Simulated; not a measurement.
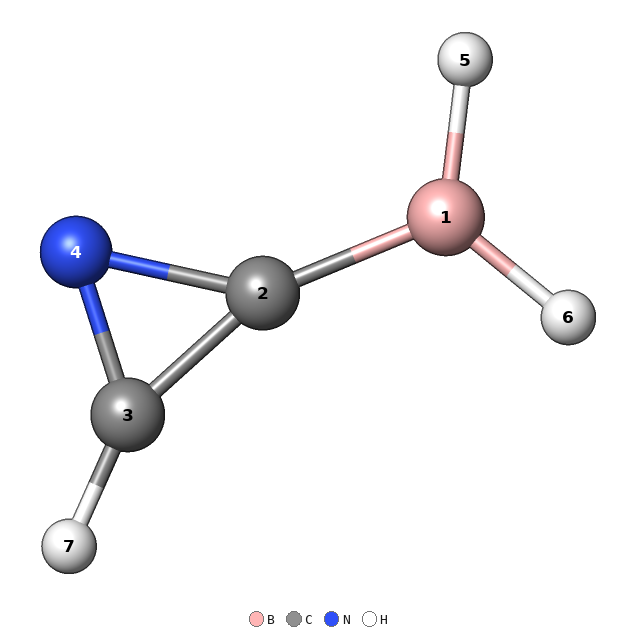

Atoms carry their numbers in the input. Charge 0, doublet. The computed structure is the end point of a PBE0-D4/def2-TZVP optimisation. No frequency run is at hand to confirm it as a minimum.

Which atoms are bonded, and how long are the bonds?

| bond | length (Å) |
| --- | --- |
| B1–C2 | 1.494 |
| B1–H5 | 1.193 |
| B1–H6 | 1.195 |
| C2–C3 | 1.369 |
| C2–N4 | 1.442 |
| C3–N4 | 1.286 |
| C3–H7 | 1.083 |

The PBE0-D4/def2-TZVP run behind this (7 atoms in its input) needed 19 s of wall time on 2 threads of Arm Neoverse V2. The host was shared, and the program was a development build.
